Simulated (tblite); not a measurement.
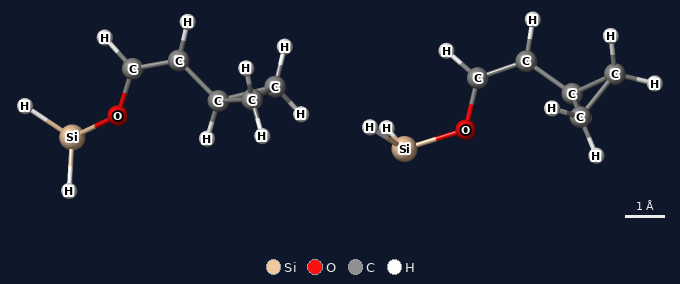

Two geometries of C5H9OSi (multiplicity 2), drawn at one scale. One is the start of a relaxation, the other its converged end. The picture is a ball-and-stick view, seen at a tilt.

Theory: tblite 0.8.0, GFN2-xTB geometry optimisation, gas phase. 

> Which of the two is the end point?

The left one is the relaxed one. After 197 geometry steps the energy has fallen by 28.1 kJ/mol. The atom that moves furthest after the best rigid fit is an H atom (2.45 Å). By element the largest moves are H 2.45 Å, Si 0.98 Å, C 0.64 Å, O 0.48 Å. Some distances before and after: O–Si 1.675 → 1.628 Å, H–Si 1.483 → 1.448 Å, C–O 1.367 → 1.341 Å, C–C 1.348 → 1.333 Å. Bond angles that change, for instance: Si–O–C 120.3° → 136.0°, H–Si–H 107.6° → 117.9°, O–Si–H 109.0° → 100.7°. Among other motions, torsion angles change about O–Si by about 95°, C–C by about 65°.

Time and hardware: the GFN2-xTB geometry optimisation behind this (16 atoms in its input) needed 1.1 s of wall time on one thread of Arm Neoverse V2, with a peak memory of 0.18 GiB. The host was shared with other jobs, which can slow a run.
